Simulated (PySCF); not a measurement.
# C6H11N3OSi: what the fields show

```xyz
22

C     2.7972   -0.8540    1.1524
C     1.6785   -0.1891    0.4528
N     0.4070   -0.5072    0.6015
N    -0.2712    0.3154   -0.1907
Si   -2.0485    0.2420   -0.3085
C    -2.6963    0.5646    1.4442
C    -2.4520   -1.5079   -0.9175
N     0.4807    1.1546   -0.8511
C     1.7342    0.8826   -0.4831
C     2.8809    1.6010   -0.9958
O     4.0290    1.3868   -0.6896
H     3.3516   -0.1232    1.7392
H     3.4886   -1.2757    0.4245
H     2.4176   -1.6388    1.8005
H    -2.3407    1.3035   -1.2707
H    -2.4030    1.5490    1.7984
H    -3.7795    0.5079    1.4844
H    -2.2969   -0.1677    2.1415
H    -3.5230   -1.6670   -0.9925
H    -2.0209   -1.6958   -1.8970
H    -2.0514   -2.2537   -0.2354
H     2.6076    2.3921   -1.7187
```

Geometry: GFN2-xTB.

The calculation used PBE0/pcSseg-1, SCF density, gas phase, non-relativistic (PySCF 2.14.0).

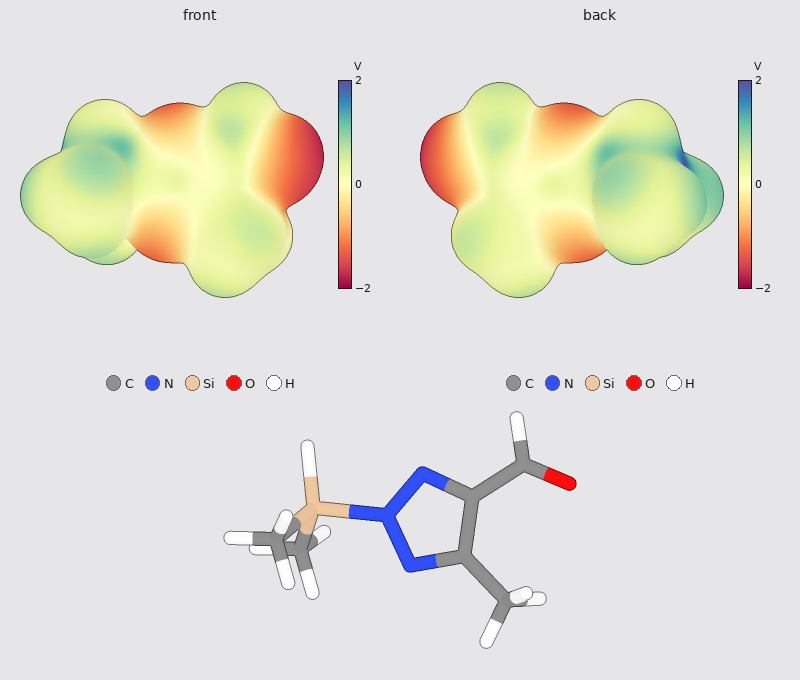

Figure 1. The molecular electrostatic potential painted on the density surface at 0.002 e/bohr³, seen from the front and from behind; red is negative and blue positive. The bare structure is drawn below in the same view.

Q: Where is the surface potential most negative and most positive?

A: The most negative region (about −1.7 V) lies over O11, the most positive (about +1.7 V) over Si5. O11 is a likely acceptor of a hydrogen bond.

Q: What dipole moment does the calculation give?

A: Its dipole moment is 4.05 D.

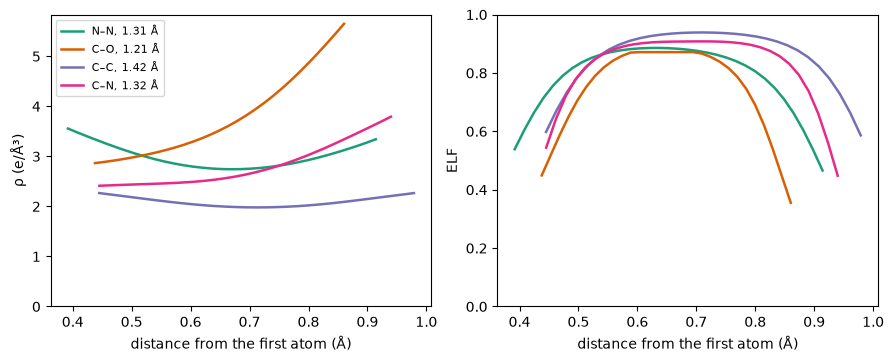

Figure 2. Electron density and ELF along straight lines between neighbouring atoms. The curves leave out the atomic cores.

Q: Compare the contacts.

A: N–N (1.31 Å): ρ is about 2.7 e/Å³ halfway; the ELF peaks at about 0.90 between the atoms; a covalent bond.
C–O (1.21 Å): ρ is about 3.3 e/Å³ halfway; the ELF peaks at about 0.85 between the atoms: a multiple bond.
C–C (1.42 Å): the density is about 2 e/Å³ at the midpoint; the ELF peaks at about 0.95 between the atoms, as expected for a covalent bond.
C–N (1.32 Å): ρ is about 2.6 e/Å³ halfway; the ELF peaks at about 0.90 between the atoms (a covalent bond).

Time and hardware: the PBE0/pcSseg-1 NMR shielding run behind this (22 atoms in its input) took 69 s of wall time on one thread of Arm Neoverse V2, with a peak memory of 1.1 GiB. The host was shared, so the time is rough.
